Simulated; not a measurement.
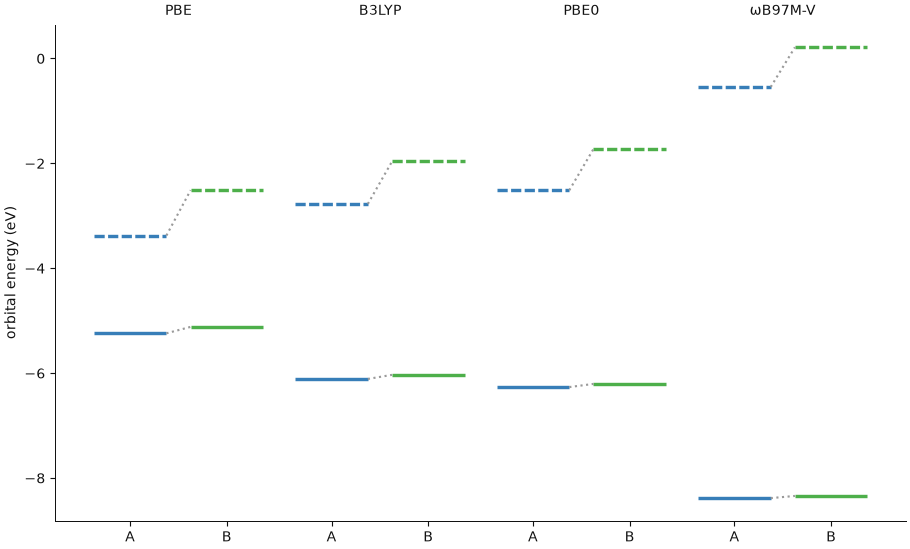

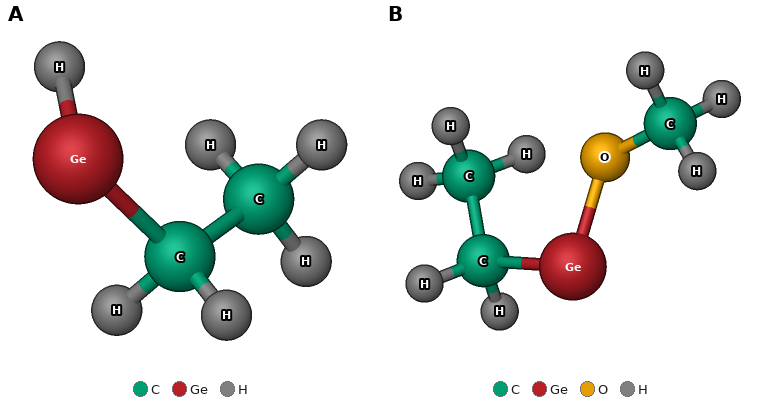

One change: A, C₂H₆Ge (SMILES C[CH2][GeH]), becomes B, C₃H₈GeO (SMILES C[CH2][Ge][O]C). H on Ge is replaced by CH₃O (bound through O). HOMO (solid) and LUMO (dashed) computed in def2-TZVPP at PBE0-D4/def2-TZVP geometries, both minima by their frequencies, gas phase. Empty levels above zero depend strongly on the basis.

**What does the change do to HOMO and LUMO?**

PBE: the HOMO rises by 0.12 eV, the LUMO rises by 0.86 eV, and the separation goes from 1.86 to 2.61 eV. B3LYP: the HOMO rises by 0.08 eV, the LUMO rises by 0.81 eV, and the separation goes from 3.34 to 4.07 eV. PBE0: the HOMO rises by 0.06 eV, the LUMO rises by 0.79 eV, and the separation goes from 3.75 to 4.48 eV. ωB97M-V: the HOMO rises by 0.04 eV, the LUMO rises by 0.76 eV, and the separation goes from 7.84 to 8.55 eV.

**Do the functionals agree on the effect?**

They agree on the direction for both levels; the HOMO shift lies between 0.04 and 0.12 eV and the LUMO shift between 0.76 and 0.86 eV, while the separations themselves differ by up to 6.0 eV between functionals.

Note: one conformer of each flexible molecule.
